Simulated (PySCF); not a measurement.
The calculation's input:

```
{"job": {"kind": "uv", "xc": "PBE0", "basis": "def2-SVPD", "ip": false, "nstates": 10}, "charge": -1, "multiplicity": 1}
W      0.003728     0.001200    -0.307852
C      0.001634    -0.014017     1.974522
O     -0.955466    -0.032022     2.722749
H      1.025779    -0.004867     2.487903
C     -0.028254     0.007662    -2.333741
O     -0.048040     0.007553    -3.493979
C      2.049138     0.016673    -0.318056
O      3.204178     0.021667    -0.319506
C     -2.055858    -0.017908    -0.237419
O     -3.205909    -0.028468    -0.207675
C     -0.020552     2.036983    -0.070317
O     -0.031626     3.172468     0.137817
C      0.015654    -2.036463    -0.092951
O      0.026154    -3.174292     0.101716
```

Run with:

```sh
OMP_NUM_THREADS=1 python probes_run.py task.json out
```

Geometry: PBE0-D3(BJ)/def2-SVP; core potentials replace the inner electrons of W.

Theory: PySCF 2.14.0, PBE0/def2-SVPD, SCF density, gas phase, scalar-relativistic core potentials on the heavy atoms.

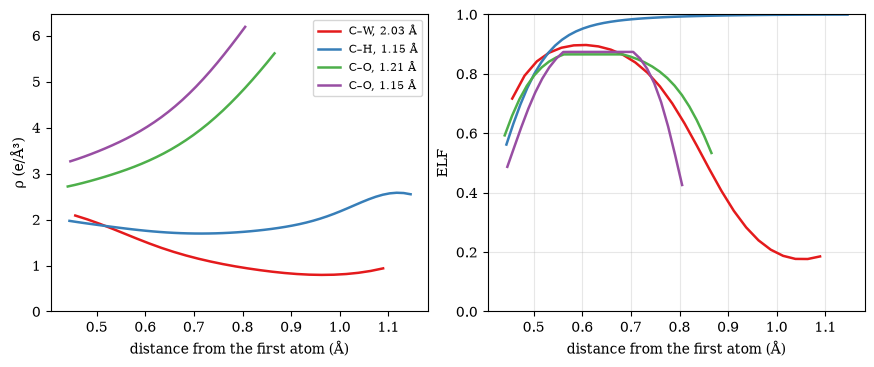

C6HO6W (SMILES O=[CH][W-](<-[C-]#[O+])(<-[C-]#[O+])(<-[C-]#[O+])(<-[C-]#[O+])<-[C-]#[O+]) (charge −1). Electron density and electron localisation function along straight lines between neighbouring atoms. The curves leave out the atomic cores.

Q: What can be read from the curves?

A: C–W (2.03 Å): the density is about 0.81 e/Å³ at the midpoint; the ELF peaks at about 0.90 in the valence shell of C, 0.6 Å from its nucleus, and is about 0.20 at the midpoint.
C–H (1.15 Å): ρ at the midpoint is about 1.8 e/Å³; the ELF climbs to about 1 towards the hydrogen, as it does in any bond to H: a covalent bond by its length.
C–O (1.21 Å): the density is about 3.3 e/Å³ at the midpoint; the ELF peaks at about 0.85 between the atoms (a multiple bond).
C–O (1.15 Å): ρ is about 3.8 e/Å³ halfway; the ELF peaks at about 0.85 between the atoms; a short, multiple covalent bond.

The TDDFT PBE0/def2-SVPD run behind this (14 atoms in its input) took 75 s of wall time on one thread of AMD EPYC 9B45, with a peak memory of 1.5 GiB. The host was shared with other jobs.
